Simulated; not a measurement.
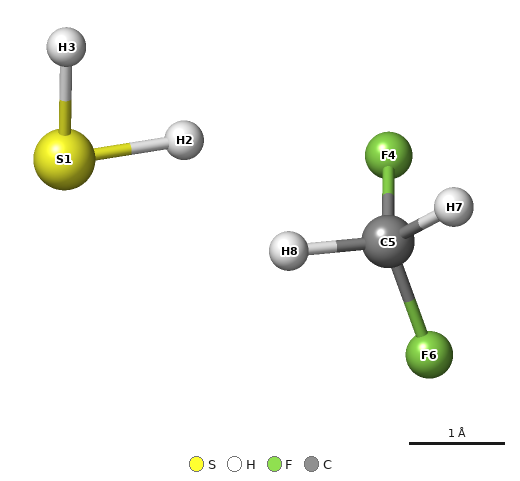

CH$_{4}$F$_{2}$S, before the relaxation. Style: ball-and-stick. Shown from a free direction.

Method: RKS PBE0-D4/def2-TZVP.

Input
```yaml
crystal:
  periodic: [false, false, false]
  atoms:
    - {symbol: S, position_ang: [-0.485237, -0.348046, -2.364776]}
    - {symbol: H, position_ang: [0.494524, -0.618812, -1.457045]}
    - {symbol: H, position_ang: [0.049903, 0.876342, -2.626475]}
    - {symbol: F, position_ang: [1.124749, -0.251789, 0.661962]}
    - {symbol: C, position_ang: [-0.050945, 0.076810, 1.290365]}
    - {symbol: F, position_ang: [-0.478034, -0.987838, 2.014810]}
    - {symbol: H, position_ang: [0.148885, 0.932829, 1.975658]}
    - {symbol: H, position_ang: [-0.803646, 0.320503, 0.505501]}
basis:
  gaussian: {orbitals: def2-TZVP}
hamiltonian: {xc: pbe0, dispersion: d4}
relax: {f_tol: 0.005, max_steps: 200}
```

Command:
```bash
dft run in.yaml --threads 4 --pin off --events-out ev --progress --plain --max-ram 9574MiB
```

Predict the outcome.

After 41 accepted moves (46 points after the start) the energy has fallen by 1.44 kcal/mol. Largest force component: 0.59 eV/Å at the start, 0.0043 eV/Å at the end. The line search rejected the trial steps at points 17, 20, 23, 35, 38 of the run, counted from 0. The forces were under the threshold at step 43 (counted from 0), but the run went on from there. The largest move after the best rigid fit is that of H2, 1.09 Å. By element the largest moves are H 1.09 Å, F 1.03 Å, S 0.20 Å, C 0.20 Å. Some distances before and after: C5–H7 1.115 → 1.093 Å, S1–H2 1.363 → 1.342 Å, F4–C5 1.373 → 1.354 Å. The run took 70 s on 4 threads of Arm Neoverse V1 (shared host).

The structure at the end:

```xyz
8

S    -0.5349   -0.1511   -2.3630
H    -0.3717   -1.2588   -1.6227
H     0.6441    0.3477   -1.9599
F     1.1646    0.7283    0.7282
C    -0.0060    0.2560    1.2188
F     0.0024   -1.0938    1.1088
H    -0.0740    0.5205    2.2771
H    -0.8243    0.6512    0.6127
```

The end point in the same view:

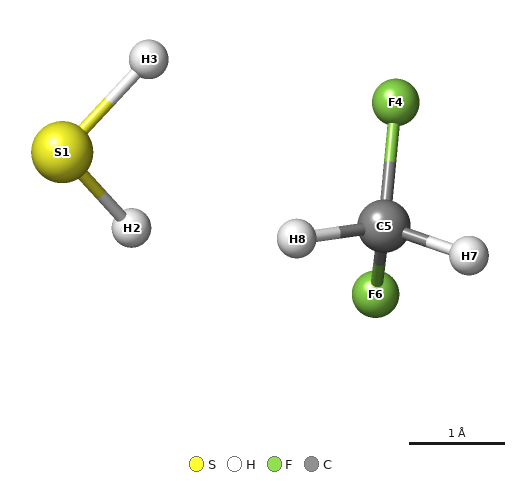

Limits of the set-up: the start holds two separate molecules, 2.2 Å apart at their closest, whose relative position is a soft coordinate.
